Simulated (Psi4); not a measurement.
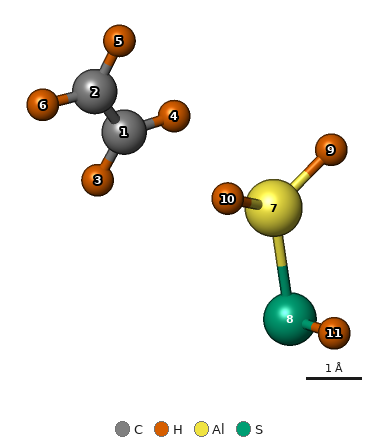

**Figure 1.** The structure (ball-and-stick view, seen at a tilt; atoms are numbered from 1 in the order of the input). Sticks mark near contacts. Bond lengths as drawn: Al–H 1.54 Å, Al–S 2.20 Å, C–C 1.33 Å, C–H 1.08 Å and H–S 1.33 Å.

# Interaction calculation of C2H7AlS (part 1 of 3)

C2H7AlS, SMILES C=C.[AlH2][SH], computed with TPSS/def2-SVPD, RKS (Psi4 1.11).

The geometry comes from this level: GFN2-xTB.

**What the program printed**
```
Psi4 1.11 release

  //>>>>>>>>>>>>>>>>>>>>>>>>>>>>>>>>>>>//
  //   ManyBody Setup: N-Body Levels 2 //
  //<<<<<<<<<<<<<<<<<<<<<<<<<<<<<<<<<<<//

    Model chemistry "(auto)" (§A):          5
        Number of 1-body computations:      4 (nocp: 2, cp: 2, vmfc_compute: 4)
        Number of 2-body computations:      1 (nocp: 1, cp: 1, vmfc_compute: 1)

    -----------------------------------------------------------------------
                               Psi4 1.11 release

    h
    h
    h

    -----------------------------------------------------------------------

    Memory:     1.5 GiB
    Threads:    1
                ecpint, einsums, f̶o̶r̶t̶e̶, gauxc, gcp, g̶d̶m̶a̶, geometric, g̶p̶u̶_̶d̶f̶c̶c̶,
                i̶n̶t̶e̶g̶r̶a̶t̶o̶r̶x̶x̶, i̶p̶i̶, libefp, m̶d̶i̶, m̶p̶2̶d̶, m̶r̶c̶c̶, ooo,
                o̶p̶e̶n̶f̶e̶r̶m̶i̶o̶n̶p̶s̶i̶4̶, pcmsolver, p̶s̶i̶4̶f̶o̶c̶k̶c̶i̶, p̶s̶i̶x̶a̶s̶,
                p̶y̶e̶i̶n̶s̶u̶m̶s̶, r̶e̶s̶p̶, s̶i̶m̶i̶n̶t̶, s̶n̶s̶m̶p̶2̶,
                v̶2̶r̶d̶m̶_̶c̶a̶s̶s̶c̶f̶

   => Loading Basis Set <=

    Name: DEF2-SVPD
    Role: ORBITAL
    Keyword: BASIS

         ---------------------------------------------------------
                                   SCF
                              RKS Reference
                        1 Threads,   1525 MiB Core
         ---------------------------------------------------------

  ==> Geometry <==

    Molecular point group: c1
    Full point group: C1

    Geometry (in Bohr), charge = 0, multiplicity = 1:

       Center              X                  Y                   Z               Mass
    ------------   -----------------  -----------------  -----------------  -----------------
         C           -1.803781381272    -1.978014130039    -0.005310130413    12.000000000000
         C           -2.940527234780     0.248064348489    -0.292794165878    12.000000000000
         H           -1.807995470532    -2.974353332426     1.775548872958     1.007825032230
         H           -0.956692748274    -2.961181941331    -1.588598267366     1.007825032230
         H           -3.067214474231     1.156021059988    -2.121671110097     1.007825032230
         H           -3.920576997965     1.166584629029     1.242003598696     1.007825032230

  Running in c1 symmetry.

  Rotational constants: A =      0.85673  B =      0.30955  C =      0.24953 [cm^-1]
  Rotational constants: A =  25684.18685  B =   9280.15263  C =   7480.78717 [MHz]
  Nuclear repulsion =   33.417818478766179

  Charge       = 0
  Multiplicity = 1
  Electrons    = 16
  Nalpha       = 8
  Nbeta        = 8

  ==> Algorithm <==

  SCF Algorithm Type is DF.
  DIIS enabled.
  MOM disabled.
  Fractional occupation disabled.
  Guess Type is SAD.
  Energy threshold   = 1.00e-06
  Density threshold  = 1.00e-06
  Integral threshold = 1.00e-12

  ==> Primary Basis <==

  Basis Set: DEF2-SVPD
    Blend: DEF2-SVPD
    Number of shells: 32
    Number of basis functions: 72
    Number of Cartesian functions: 76
    Spherical Harmonics?: true
    Max angular momentum: 2

  ==> DFT Potential <==

   => LibXC <=

    Version 7.1.2

   => Composite Functional: TPSS <=

    TPSS Meta-GGA XC Functional

    Deriv               =              1
    GGA                 =           TRUE
    Meta                =           TRUE

    Exchange Hybrid     =          FALSE
    MP2 Hybrid          =          FALSE

   => Exchange Functionals <=

    1.0000   XC_MGGA_X_TPSS

   => Correlation Functionals <=

    1.0000   XC_MGGA_C_TPSS

   => LibXC Density Thresholds  <==

    XC_MGGA_C_TPSS:  1.00E-15
    XC_MGGA_X_TPSS:  1.00E-15

   => Molecular Quadrature <=

    Radial Scheme          =       TREUTLER
    Pruning Scheme         =           NONE
    Nuclear Scheme         =       TREUTLER

    Blocking Scheme        =         OCTREE
    BS radius alpha        =              1
    Pruning alpha          =              1
    Radial Points          =             75
    Spherical Points       =            302
    Total Points           =         131152
    Total Blocks           =           1069
    Max Points             =            256
    Max Functions          =             72
    Weights Tolerance      =       1.00E-15

   => Loading Basis Set <=

    Name: (DEF2-SVPD AUX)
    Role: JKFIT
    Keyword: DF_BASIS_SCF

  ==> Integral Setup <==

  DFHelper Memory: AOs need 0.010 GiB; user supplied 0.447 GiB.
  SCF_SUBTYPE=INCORE selected. In-core MEM_DF algorithm will be used.
  Using in-core AOs.

  ==> MemDFJK: Density-Fitted J/K Matrices <==

    J tasked:                   Yes
    K tasked:                    No
    wK tasked:                   No
    Memory [MiB]:               457
    Algorithm:                 Core
    Schwarz Cutoff:           1E-12
    Mask sparsity (%):       0.0000
    Fitting Condition:        1E-10

   => Auxiliary Basis Set <=

  Basis Set: (DEF2-SVPD AUX)
    Blend: DEF2-UNIVERSAL-JKFIT
    Number of shells: 74
    Number of basis functions: 222
    Number of Cartesian functions: 258
    Spherical Harmonics?: true
    Max angular momentum: 4

  Cached 100.0% of DFT collocation blocks in 0.671 [GiB].

  Minimum eigenvalue in the overlap matrix is 8.6806230423E-05.
  Reciprocal condition number of the overlap matrix is 1.0884595939E-05.
    Using symmetric orthogonalization.

  ==> Pre-Iterations <==

  SCF Guess: Superposition of Atomic Densities via on-the-fly atomic UHF (no occupation information).

   -------------------------
    Irrep   Nso     Nmo
   -------------------------
     A         72      72
   -------------------------
    Total      72      72
   -------------------------

  ==> Iterations <==

                           Total Energy        Delta E     RMS |[F,P]|

   @DF-RKS iter SAD:   -78.05699990777671   -7.80570e+01   0.00000e+00
   @DF-RKS iter   1:   -78.29629533028570   -2.39295e-01   9.14156e-03 ADIIS/DIIS
   @DF-RKS iter   2:   -78.08168141389139    2.14614e-01   1.20676e-02 ADIIS/DIIS
   @DF-RKS iter   3:   -78.54859983283217   -4.66918e-01   3.08756e-04 ADIIS/DIIS
   @DF-RKS iter   4:   -78.54884733405163   -2.47501e-04   8.81928e-05 DIIS
   @DF-RKS iter   5:   -78.54886689337512   -1.95593e-05   2.28767e-05 DIIS
   @DF-RKS iter   6:   -78.54886558201633    1.31136e-06   3.09626e-05 DIIS
   @DF-RKS iter   7:   -78.54886844888662   -2.86687e-06   1.99515e-06 DIIS
   @DF-RKS iter   8:   -78.54886846080929   -1.19227e-08   3.05217e-07 DIIS
  Energy and wave function converged.

  ==> Post-Iterations <==

   Electrons on quadrature grid:
      Ntotal   =   15.9999973512 ; deviation = -2.649e-06

    Orbital Energies [Eh]
    ---------------------

    Doubly Occupied:

       1A    -10.002835     2A    -10.002181     3A     -0.698662
       4A     -0.532331     5A     -0.428778     6A     -0.380528
       7A     -0.321297     8A     -0.246952

    Virtual:

       9A     -0.027531    10A      0.028316    11A      0.048881
      12A      0.081224    13A      0.122137    14A      0.138563
      15A      0.155606    16A      0.165948    17A      0.175620
      18A      0.186382    19A      0.201598    20A      0.242798
      21A      0.249514    22A      0.257920    23A      0.312192
      24A      0.332905    25A      0.348114    26A      0.349407
      27A      0.352223    28A      0.397804    29A      0.417509
      30A      0.426726    31A      0.431666    32A      0.436052
      33A      0.440159    34A      0.460815    35A      0.492049
      36A      0.566583    37A      0.570219    38A      0.623380
      39A      0.692998    40A      0.718471    41A      0.861729
      42A      0.862693    43A      0.902879    44A      0.953370
      45A      0.988226    46A      1.073239    47A      1.075274
      48A      1.075655    49A      1.196826    50A      1.294504
      51A      1.385335    52A      1.390626    53A      1.565275
      54A      1.736008    55A      1.741616    56A      1.750394
      57A      1.875910    58A      1.904042    59A      1.914482
      60A      1.916988    61A      1.929701    62A      2.141840
      63A      2.298910    64A      2.329835    65A      2.424126
      66A      2.453384    67A      2.506944    68A      2.782327
      69A      2.873483    70A      2.915568    71A      3.190384
      72A      3.445091

    Final Occupation by Irrep:
              A
    DOCC [     8 ]
    NA   [     8 ]
    NB   [     8 ]

  @DF-RKS Final Energy:   -78.54886846080929

   => Energetics <=

    Nuclear Repulsion Energy =             33.4178184787661792
    One-Electron Energy =                -170.2548557284185904
    Two-Electron Energy =                  70.5902867927516127
    DFT Exchange-Correlation Energy =     -12.3021180039084843
    Empirical Dispersion Energy =           0.0000000000000000
    VV10 Nonlocal Energy =                  0.0000000000000000
    Total Energy =                        -78.5488684608092882

Computation Completed

Properties will be evaluated at   0.000000,   0.000000,   0.000000 [a0]

Properties computed using the SCF density matrix

 Multipole Moments:

 ------------------------------------------------------------------------------------
     Multipole            Electronic (a.u.)      Nuclear  (a.u.)        Total (a.u.)
 ------------------------------------------------------------------------------------

 L = 1.  Multiply by 2.5417464519 to convert [e a0] to [Debye]
 Dipole X            :         38.1803536          -38.2183314           -0.0379778
 Dipole Y            :         13.9719845          -13.9926283           -0.0206438
 Dipole Z            :          2.4725552           -2.4813427           -0.0087874
 Magnitude           :                                                    0.0441100

 ------------------------------------------------------------------------------------

	total time  =          9 seconds =       0.15 minutes

    Psi4 run time: 0:00:09.58

    -----------------------------------------------------------------------
                               Psi4 1.11 release

    h
    h
    h

    -----------------------------------------------------------------------

    Memory:     1.5 GiB
    Threads:    1
                ecpint, einsums, f̶o̶r̶t̶e̶, gauxc, gcp, g̶d̶m̶a̶, geometric, g̶p̶u̶_̶d̶f̶c̶c̶,
                i̶n̶t̶e̶g̶r̶a̶t̶o̶r̶x̶x̶, i̶p̶i̶, libefp, m̶d̶i̶, m̶p̶2̶d̶, m̶r̶c̶c̶, ooo,
                o̶p̶e̶n̶f̶e̶r̶m̶i̶o̶n̶p̶s̶i̶4̶, pcmsolver, p̶s̶i̶4̶f̶o̶c̶k̶c̶i̶, p̶s̶i̶x̶a̶s̶,
                p̶y̶e̶i̶n̶s̶u̶m̶s̶, r̶e̶s̶p̶, s̶i̶m̶i̶n̶t̶, s̶n̶s̶m̶p̶2̶,
                v̶2̶r̶d̶m̶_̶c̶a̶s̶s̶c̶f̶

  ==> Geometry <==

    Molecular point group: c1
    Full point group: C1

    Geometry (in Bohr), charge = 0, multiplicity = 1:

       Center              X                  Y                   Z               Mass
    ------------   -----------------  -----------------  -----------------  -----------------
         AL           5.304555720466     2.601963902143    -0.153030021640    26.981538530000
         S            7.512965259721     0.190182037266     2.407265419437    31.972071174400
         H            5.636032580133     2.222847046853    -3.025659396732     1.007825032230
         H            4.456994655937     5.210674126554     0.838282509253     1.007825032230
         H            9.487313321077     1.714756383502     2.147484768970     1.007825032230

  Running in c1 symmetry.

  Rotational constants: A =      0.27419  B =      0.02062  C =      0.01934 [cm^-1]
  Rotational constants: A =   8220.03814  B =    618.18465  C =    579.65001 [MHz]
  Nuclear repulsion =   73.821751295615343

  Charge       = 0
  Multiplicity = 1
  Electrons    = 32
  Nalpha       = 16
  Nbeta        = 16

  ==> Primary Basis <==

  Basis Set: DEF2-SVPD
    Blend: DEF2-SVPD
    Number of shells: 33
    Number of basis functions: 75
    Number of Cartesian functions: 79
    Spherical Harmonics?: true
    Max angular momentum: 2

   => Molecular Quadrature <=

    Radial Scheme          =       TREUTLER
    Pruning Scheme         =           NONE
    Nuclear Scheme         =       TREUTLER

    Blocking Scheme        =         OCTREE
    BS radius alpha        =              1
    Pruning alpha          =              1
    Radial Points          =             75
    Spherical Points       =            302
    Total Points           =         110003
    Total Blocks           =            893
    Max Points             =            256
    Max Functions          =             74
    Weights Tolerance      =       1.00E-15

  ==> Integral Setup <==

  DFHelper Memory: AOs need 0.015 GiB; user supplied 0.584 GiB.
  SCF_SUBTYPE=INCORE selected. In-core MEM_DF algorithm will be used.
  Using in-core AOs.

  ==> MemDFJK: Density-Fitted J/K Matrices <==

    J tasked:                   Yes
    K tasked:                    No
    wK tasked:                   No
    Memory [MiB]:               598
    Algorithm:                 Core
    Schwarz Cutoff:           1E-12
    Mask sparsity (%):       0.2844
    Fitting Condition:        1E-10

   => Auxiliary Basis Set <=

  Basis Set: (DEF2-SVPD AUX)
    Blend: DEF2-UNIVERSAL-JKFIT
    Number of shells: 94
    Number of basis functions: 310
    Number of Cartesian functions: 370
    Spherical Harmonics?: true
    Max angular momentum: 4

  Cached 100.0% of DFT collocation blocks in 0.533 [GiB].

  Minimum eigenvalue in the overlap matrix is 2.4790167197E-03.
  Reciprocal condition number of the overlap matrix is 3.9989896438E-04.
    Using symmetric orthogonalization.

  ==> Pre-Iterations <==

  SCF Guess: Superposition of Atomic Densities via on-the-fly atomic UHF (no occupation information).

   -------------------------
    Irrep   Nso     Nmo
   -------------------------
     A         75      75
   -------------------------
    Total      75      75
   -------------------------

  ==> Iterations <==

                           Total Energy        Delta E     RMS |[F,P]|

   @DF-RKS iter SAD:  -641.96695335794993   -6.41967e+02   0.00000e+00
   @DF-RKS iter   1:  -642.19740767738597   -2.30454e-01   4.87323e-03 ADIIS/DIIS
   @DF-RKS iter   2:  -642.19155295697271    5.85472e-03   5.07383e-03 ADIIS/DIIS
   @DF-RKS iter   3:  -642.28306042328074   -9.15075e-02   7.90999e-04 ADIIS/DIIS
   @DF-RKS iter   4:  -642.28592606638836   -2.86564e-03   2.36204e-04 ADIIS/DIIS
   @DF-RKS iter   5:  -642.28616960714032   -2.43541e-04   4.48345e-05 DIIS
   @DF-RKS iter   6:  -642.28617929146117   -9.68432e-06   4.54379e-06 DIIS
   @DF-RKS iter   7:  -642.28617939467529   -1.03214e-07   9.55503e-07 DIIS
  Energy and wave function converged.

  ==> Post-Iterations <==

   Electrons on quadrature grid:
      Ntotal   =   31.9999994655 ; deviation = -5.345e-07

    Final Occupation by Irrep:
              A
    DOCC [    16 ]
    NA   [    16 ]
    NB   [    16 ]

  @DF-RKS Final Energy:  -642.28617939467529

   => Energetics <=

    Nuclear Repulsion Energy =             73.8217512956153428
    One-Electron Energy =               -1035.4956103985659865
    Two-Electron Energy =                 364.8884947249516699
    DFT Exchange-Correlation Energy =     -45.5008150166762348
    Empirical Dispersion Energy =           0.0000000000000000
    VV10 Nonlocal Energy =                  0.0000000000000000
    Total Energy =                       -642.2861793946752869

Computation Completed

Properties will be evaluated at   0.000000,   0.000000,   0.000000 [a0]

Properties computed using the SCF density matrix

 Multipole Moments:

 ------------------------------------------------------------------------------------
     Multipole            Electronic (a.u.)      Nuclear  (a.u.)        Total (a.u.)
 ------------------------------------------------------------------------------------

 L = 1.  Multiply by 2.5417464519 to convert [e a0] to [Debye]
 Dipole X            :       -209.0693748          208.7470091           -0.3223657
 Dipole Y            :        -45.8325871           46.0167209            0.1841338
 Dipole Z            :        -36.7046170           36.4869643           -0.2176527
 Magnitude           :                                                    0.4303459

 ------------------------------------------------------------------------------------

	total time  =          7 seconds =       0.12 minutes

    Psi4 run time: 0:00:06.50

    -----------------------------------------------------------------------
                               Psi4 1.11 release

    h
    h
    h

    -----------------------------------------------------------------------

    Memory:     1.5 GiB
    Threads:    1
                ecpint, einsums, f̶o̶r̶t̶e̶, gauxc, gcp, g̶d̶m̶a̶, geometric, g̶p̶u̶_̶d̶f̶c̶c̶,
                i̶n̶t̶e̶g̶r̶a̶t̶o̶r̶x̶x̶, i̶p̶i̶, libefp, m̶d̶i̶, m̶p̶2̶d̶, m̶r̶c̶c̶, ooo,
                o̶p̶e̶n̶f̶e̶r̶m̶i̶o̶n̶p̶s̶i̶4̶, pcmsolver, p̶s̶i̶4̶f̶o̶c̶k̶c̶i̶, p̶s̶i̶x̶a̶s̶,
                p̶y̶e̶i̶n̶s̶u̶m̶s̶, r̶e̶s̶p̶, s̶i̶m̶i̶n̶t̶, s̶n̶s̶m̶p̶2̶,
                v̶2̶r̶d̶m̶_̶c̶a̶s̶s̶c̶f̶

  ==> Geometry <==

    Molecular point group: c1
    Full point group: C1

    Geometry (in Bohr), charge = 0, multiplicity = 1:
```

Cost: the Psi4 run behind this (11 atoms in its input) needed 1.7 min of wall time on one thread of AMD EPYC 7B13 (Zen 3). Launch command: `psi4 -n 1 job.in job.out`. The host was shared, so the time is rough.
